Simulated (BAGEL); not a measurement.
# One shape, several levels: C3H8Ge (SMILES C=C[CH2][GeH3])

We compute a comparison of 3 runs (CIS/6-31G*, CIS/def2-SV(P), CIS/def2-SVP) of C3H8Ge. 

The results are computed with BAGEL 1.2.2.

## 1. The structure to begin with

C3H8Ge has 12 atoms, charge 0, and is taken as a singlet. SMILES: `C=C[CH2][GeH3]`. The coordinates come from a PBE0-D4/def2-TZVP relaxation. This is one conformer, not always the lowest.

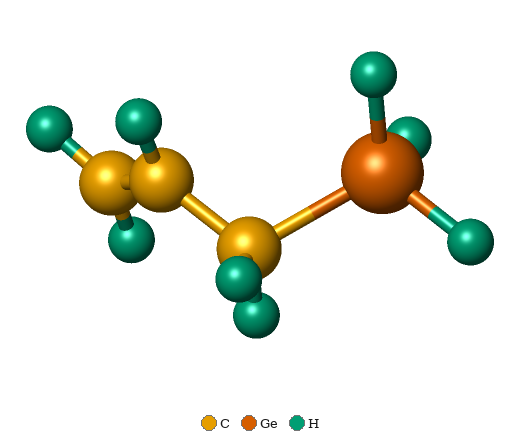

Viewed from a chosen angle; carbon amber, germanium orange, hydrogen teal.

## 2. The excited states at CIS/6-31G(d) (DKH2, density fitting with svp-jkfit, spherical functions) (run 1)

File calc.json:

```json
{ "bagel": [

{
  "title": "molecule",
  "basis": "6-31gs.json",
  "df_basis": "svp-jkfit",
  "dkh": true,
  "finite_nucleus": true,
  "geometry": [
    { "atom": "C", "xyz": [ -2.28486786,  3.15300804,  0.04610932 ] },
    { "atom": "C", "xyz": [ -0.23149145,  1.93734722,  0.82070806 ] },
    { "atom": "C", "xyz": [ -0.08144720, -0.80880278,  1.37723240 ] },
    { "atom": "Ge", "xyz": [  1.77501975, -2.62312883, -1.29635212 ] },
    { "atom": "H", "xyz": [ -4.07802898,  2.18433443, -0.19218515 ] },
    { "atom": "H", "xyz": [ -2.24537258,  5.15611773, -0.37359885 ] },
    { "atom": "H", "xyz": [  1.52217439,  2.99408207,  1.02517642 ] },
    { "atom": "H", "xyz": [ -1.96040188, -1.65124269,  1.52500898 ] },
    { "atom": "H", "xyz": [  0.91972970, -1.16161465,  3.15055139 ] },
    { "atom": "H", "xyz": [  4.38303077, -1.39461788, -1.68204522 ] },
    { "atom": "H", "xyz": [  0.28043536, -2.47667506, -3.78342067 ] },
    { "atom": "H", "xyz": [  2.14653990, -5.41274254, -0.55312284 ] }
  ]
},
{
  "title": "hf"
},
{
  "title": "cis",
  "nstate": 4
}

]}
```

The basis set 6-31G* is read from a file made from the Basis Set Exchange's data (not shown).

Run with:

```bash
BAGEL_NUM_THREADS=1 BAGEL calc.json > calc.out
```

Standard output:

```text
* using 1 threads per process

  ===============================================================
  ===============================================================

  *** Geometry ***

  { "atom" : "C", "xyz" : [     -2.284868,      3.153008,      0.046109 ] },
  { "atom" : "C", "xyz" : [     -0.231491,      1.937347,      0.820708 ] },
  { "atom" : "C", "xyz" : [     -0.081447,     -0.808803,      1.377232 ] },
  { "atom" : "Ge", "xyz" : [      1.775020,     -2.623129,     -1.296352 ] },
  { "atom" : "H", "xyz" : [     -4.078029,      2.184334,     -0.192185 ] },
  { "atom" : "H", "xyz" : [     -2.245373,      5.156118,     -0.373599 ] },
[... 4 lines of this table left out ...]
  { "atom" : "H", "xyz" : [      0.280435,     -2.476675,     -3.783421 ] },
  { "atom" : "H", "xyz" : [      2.146540,     -5.412743,     -0.553123 ] },

  Number of auxiliary basis functions:      635

  Since a DF basis is specified, we compute 2- and 3-index integrals:
    o Being stored without compression. Storage requirement is 0.041 GB

  Number of basis functions:       90
  Number of electrons      :       58

    * METHOD: MOLECULE                             0.43

  *** RHF ***

  === Nuclear Repulsion ===
   248.5603314977

      * DIIS with orbital gradients will be used.

  === RHF iteration (6-31gs.json) ===
      0      -2174.47521742          0.01222347           0.12
      1      -2174.56789931          0.00454209           0.11
      2      -2174.58023223          0.00143604           0.16
      3      -2174.58157530          0.00029784           0.11
      4      -2174.58162543          0.00007099           0.11
      5      -2174.58163128          0.00001459           0.12
[... 6 lines of this table left out ...]
     12      -2174.58163173          0.00000001           0.11
     13      -2174.58163173          0.00000000           0.11
    * SCF iteration converged.

    * Permanent dipole moment:
           (    0.030062,     0.007945,    -0.198118) a.u.

    * METHOD: HF                                   2.15

  === CIS iteration ===

        0     0     0.32649742     0.00344159      0.07
        0     1     0.33968747     0.00266524      0.00
        0     2     0.37224514     0.00159424      0.00
        0     3     0.37695333     0.00143379      0.00

        1     0     0.29463949     0.00101488      0.07
[... 76 lines of this table left out ...]
       16 *   2     0.34677856     0.00000011      0.00
       16     3     0.35646085     0.00000085      0.00

    * CIS converged

    * Permanent dipole moment: Transition 0 -> 0
           (   -1.037788,     1.033207,    -0.013924) a.u.

    * Permanent dipole moment: Transition 0 -> 1
           (    0.068019,    -0.059452,     0.372377) a.u.

    * Permanent dipole moment: Transition 0 -> 2
           (    0.037792,     0.061766,    -0.143228) a.u.

    * Permanent dipole moment: Transition 0 -> 3
           (    0.084184,    -0.029558,     0.161288) a.u.

    * METHOD: CIS                                  1.29

  ===============================================================
```

Run time: 4.2 s. Hardware: 1 thread of Arm Neoverse V2, shared host; peak memory 0.18 GiB.

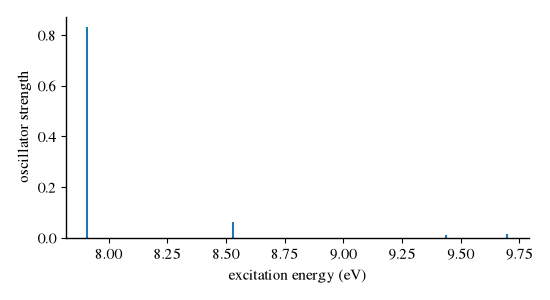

Vertical excitations as sticks.

The roots found:

```csv
excited state,energy (eV),strength
1,7.908,0.8311
2,8.532,0.0614
3,9.436,0.0119
4,9.700,0.0162
```

## 3. The excited states at CIS/def2-SV(P) (density fitting with cc-pvqz-jkfit) (run 2)

File input.json:

```json
{ "bagel": [

{
  "title": "molecule",
  "basis": "def2-sv_p_.json",
  "df_basis": "cc-pvqz-jkfit",
  "angstrom": false,
  "geometry": [
    { "atom": "C", "xyz": [    -2.28486786,     3.15300804,     0.04610932 ] },
    { "atom": "C", "xyz": [    -0.23149145,     1.93734722,     0.82070806 ] },
    { "atom": "C", "xyz": [    -0.08144720,    -0.80880278,     1.37723240 ] },
    { "atom": "Ge", "xyz": [     1.77501975,    -2.62312883,    -1.29635212 ] },
    { "atom": "H", "xyz": [    -4.07802898,     2.18433443,    -0.19218515 ] },
    { "atom": "H", "xyz": [    -2.24537258,     5.15611773,    -0.37359885 ] },
    { "atom": "H", "xyz": [     1.52217439,     2.99408207,     1.02517642 ] },
    { "atom": "H", "xyz": [    -1.96040188,    -1.65124269,     1.52500898 ] },
    { "atom": "H", "xyz": [     0.91972970,    -1.16161465,     3.15055139 ] },
    { "atom": "H", "xyz": [     4.38303077,    -1.39461788,    -1.68204522 ] },
    { "atom": "H", "xyz": [     0.28043536,    -2.47667506,    -3.78342067 ] },
    { "atom": "H", "xyz": [     2.14653990,    -5.41274254,    -0.55312284 ] }
  ]
},

{
  "title": "hf",
  "thresh": 1.0e-10
},

{
  "title": "cis",
  "nstate": 4
}

]}
```

The basis set def2-SV(P) is read from a file made from the Basis Set Exchange's data (not shown).

Run with:

```bash
BAGEL_NUM_THREADS=1 BAGEL input.json > input.out
```

Standard output:

```text
* using 1 threads per process

  ===============================================================
  ===============================================================

  *** Geometry ***

  { "atom" : "C", "xyz" : [     -2.284868,      3.153008,      0.046109 ] },
  { "atom" : "C", "xyz" : [     -0.231491,      1.937347,      0.820708 ] },
  { "atom" : "C", "xyz" : [     -0.081447,     -0.808803,      1.377232 ] },
  { "atom" : "Ge", "xyz" : [      1.775020,     -2.623129,     -1.296352 ] },
  { "atom" : "H", "xyz" : [     -4.078029,      2.184334,     -0.192185 ] },
  { "atom" : "H", "xyz" : [     -2.245373,      5.156118,     -0.373599 ] },
[... 4 lines of this table left out ...]
  { "atom" : "H", "xyz" : [      0.280435,     -2.476675,     -3.783421 ] },
  { "atom" : "H", "xyz" : [      2.146540,     -5.412743,     -0.553123 ] },

  Number of auxiliary basis functions:      944

  Since a DF basis is specified, we compute 2- and 3-index integrals:
    o Being stored without compression. Storage requirement is 0.061 GB

  Number of basis functions:       90
  Number of electrons      :       58

    * METHOD: MOLECULE                             0.98

  *** RHF ***

  === Nuclear Repulsion ===
   248.5603314977

      * DIIS with orbital gradients will be used.

  === RHF iteration (def2-sv_p_.json) ===
      0      -2193.08215786          0.01297317           0.20
      1      -2193.20488030          0.00552553           0.20
      2      -2193.22430453          0.00135272           0.20
      3      -2193.22585265          0.00031063           0.21
      4      -2193.22592210          0.00008833           0.20
      5      -2193.22593122          0.00001951           0.20
[... 10 lines of this table left out ...]
     16      -2193.22593212          0.00000000           0.22
     17      -2193.22593212          0.00000000           0.20
    * SCF iteration converged.

    * Permanent dipole moment:
           (    0.026222,     0.017836,    -0.178032) a.u.

    * METHOD: HF                                   4.03

  === CIS iteration ===

        0     0     0.32387289     0.00397751      0.10
        0     1     0.33501257     0.00168935      0.00
        0     2     0.37462514     0.00176103      0.00
        0     3     0.38155554     0.00134802      0.00

        1     0     0.29189088     0.00098247      0.10
[... 81 lines of this table left out ...]
       17 *   2     0.33525797     0.00000020      0.00
       17     3     0.35301724     0.00000049      0.00

    * CIS converged

    * Permanent dipole moment: Transition 0 -> 0
           (    1.028209,    -1.036968,     0.094508) a.u.

    * Permanent dipole moment: Transition 0 -> 1
           (   -0.061467,     0.038724,     0.237708) a.u.

    * Permanent dipole moment: Transition 0 -> 2
           (    0.187446,    -0.106637,    -0.191966) a.u.

    * Permanent dipole moment: Transition 0 -> 3
           (   -0.071021,     0.072443,     0.308251) a.u.

    * METHOD: CIS                                  2.02

  ===============================================================
```

Wall time 7.5 s (1 thread of Arm Neoverse V2, shared host); peak memory 0.25 GiB.

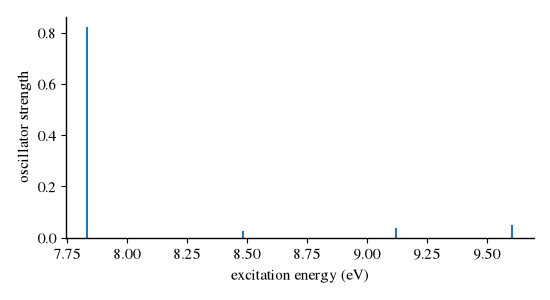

Vertical excitations as sticks.

The roots found:

```
excited state  energy (eV)  strength
            1        7.834    0.8220
            2        8.484    0.0257
            3        9.123    0.0373
            4        9.606    0.0496
```

## 4. The excited states at CIS/def2-SVP (density fitting with svp-jkfit) (run 3)

File input.json:

```json
{ "bagel" : [

{
  "title" : "molecule",
  "basis" : "svp",
  "df_basis" : "svp-jkfit",
  "angstrom" : "true",
  "geometry" : [
    { "atom" : "C", "xyz" : [   -1.209100,    1.668500,    0.024400 ] },
    { "atom" : "C", "xyz" : [   -0.122500,    1.025200,    0.434300 ] },
    { "atom" : "C", "xyz" : [   -0.043100,   -0.428000,    0.728800 ] },
    { "atom" : "Ge", "xyz" : [    0.939300,   -1.388100,   -0.686000 ] },
    { "atom" : "H", "xyz" : [   -2.158000,    1.155900,   -0.101700 ] },
    { "atom" : "H", "xyz" : [   -1.188200,    2.728500,   -0.197700 ] },
    { "atom" : "H", "xyz" : [    0.805500,    1.584400,    0.542500 ] },
    { "atom" : "H", "xyz" : [   -1.037400,   -0.873800,    0.807000 ] },
    { "atom" : "H", "xyz" : [    0.486700,   -0.614700,    1.667200 ] },
    { "atom" : "H", "xyz" : [    2.319400,   -0.738000,   -0.890100 ] },
    { "atom" : "H", "xyz" : [    0.148400,   -1.310600,   -2.002100 ] },
    { "atom" : "H", "xyz" : [    1.135900,   -2.864300,   -0.292700 ] }
  ]
},
{ "title" : "hf" },
{ "title" : "cis", "nstate" : 2 }

]}
```

Run with:

```bash
BAGEL_NUM_THREADS=1 BAGEL input.json > input.out
```

Standard output:

```text
* using 1 threads per process

  ===============================================================
  ===============================================================

  *** Geometry ***

  { "atom" : "C", "xyz" : [     -2.284868,      3.153008,      0.046109 ] },
  { "atom" : "C", "xyz" : [     -0.231491,      1.937347,      0.820708 ] },
  { "atom" : "C", "xyz" : [     -0.081447,     -0.808803,      1.377232 ] },
  { "atom" : "Ge", "xyz" : [      1.775020,     -2.623129,     -1.296352 ] },
  { "atom" : "H", "xyz" : [     -4.078029,      2.184334,     -0.192185 ] },
  { "atom" : "H", "xyz" : [     -2.245373,      5.156118,     -0.373599 ] },
  { "atom" : "H", "xyz" : [      1.522174,      2.994082,      1.025176 ] },
  { "atom" : "H", "xyz" : [     -1.960402,     -1.651243,      1.525009 ] },
  { "atom" : "H", "xyz" : [      0.919730,     -1.161615,      3.150551 ] },
  { "atom" : "H", "xyz" : [      4.383031,     -1.394618,     -1.682045 ] },
  { "atom" : "H", "xyz" : [      0.280435,     -2.476675,     -3.783421 ] },
  { "atom" : "H", "xyz" : [      2.146540,     -5.412743,     -0.553123 ] },

  Number of auxiliary basis functions:      635

  Since a DF basis is specified, we compute 2- and 3-index integrals:
    o Being stored without compression. Storage requirement is 0.066 GB

  Number of basis functions:      114
  Number of electrons      :       58

    * METHOD: MOLECULE                             0.44

  *** RHF ***

  === Nuclear Repulsion ===
   248.5603313001

      * DIIS with orbital gradients will be used.

  === RHF iteration (svp) ===
      0      -2193.10756765          0.01121419           0.16
      1      -2193.22738894          0.00493288           0.17
      2      -2193.24631307          0.00115777           0.15
      3      -2193.24785940          0.00027451           0.15
      4      -2193.24793189          0.00007893           0.15
      5      -2193.24794099          0.00001901           0.15
      6      -2193.24794190          0.00000866           0.15
      7      -2193.24794203          0.00000313           0.15
      8      -2193.24794205          0.00000122           0.16
      9      -2193.24794205          0.00000028           0.15
     10      -2193.24794205          0.00000010           0.15
     11      -2193.24794205          0.00000004           0.15
     12      -2193.24794205          0.00000001           0.15
    * SCF iteration converged.

    * Permanent dipole moment:
           (    0.027216,     0.017659,    -0.181604) a.u.

    * METHOD: HF                                   2.33

  === CIS iteration ===

        0     0     0.32409420     0.00329245      0.05
        0     1     0.33399767     0.00140688      0.00

        1     0     0.29242906     0.00088134      0.05
        1     1     0.31597892     0.00069520      0.00

        2     0     0.28764389     0.00036405      0.05
        2     1     0.31308480     0.00042504      0.00

        3     0     0.28699711     0.00022320      0.05
[... 27 lines of this table left out ...]
       12     1     0.31077975     0.00000142      0.00

       13 *   0     0.28682825     0.00000093      0.03
       13     1     0.31077974     0.00000075      0.00

    * CIS converged

    * Permanent dipole moment: Transition 0 -> 0
           (   -1.027438,     1.032735,    -0.096447) a.u.

    * Permanent dipole moment: Transition 0 -> 1
           (   -0.068982,     0.045972,     0.239480) a.u.

    * METHOD: CIS                                  1.04

  ===============================================================
```

Run time: 4.2 s. Hardware: 1 thread of Arm Neoverse V2, shared host; peak memory 0.22 GiB.

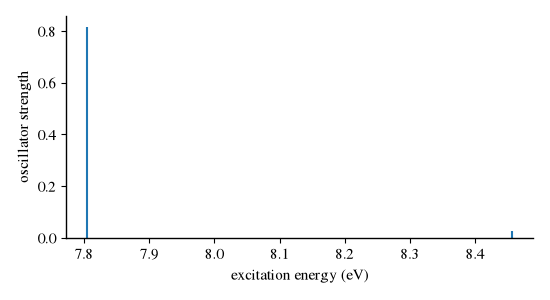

Vertical excitations as sticks.

The roots found:

```
excited state  energy (eV)  strength
            1        7.805    0.8152
            2        8.457    0.0266
```

## 5. The series

```
run                                                                   level  integral approximation  nucleus  SCF convergence threshold   energy (Eh)  lowest excitation energy (eV)  wall time
  1  CIS/6-31G* (DKH2, density fitting with svp-jkfit, spherical functions)               svp-jkfit   finite                          –  -2174.581632                           7.91      4.2 s
  2                     CIS/def2-SV(P) (density fitting with cc-pvqz-jkfit)           cc-pvqz-jkfit    point                      1e-10  -2193.225932                           7.83      7.5 s
  3                           CIS/def2-SVP (density fitting with svp-jkfit)               svp-jkfit    point                          –  -2193.247942                           7.80      4.2 s
```

## 6. What came out

| quantity | value |
| --- | --- |
| run 3: ground-state or mean-field energy | -2193.24794 Eh |
| run 3: lowest excitation energy | 7.80 eV |

In words: Some runs of one species differ in core potentials or relativity; totals across that change don't compare. All runs together took 16 s, the longest 7.5 s.
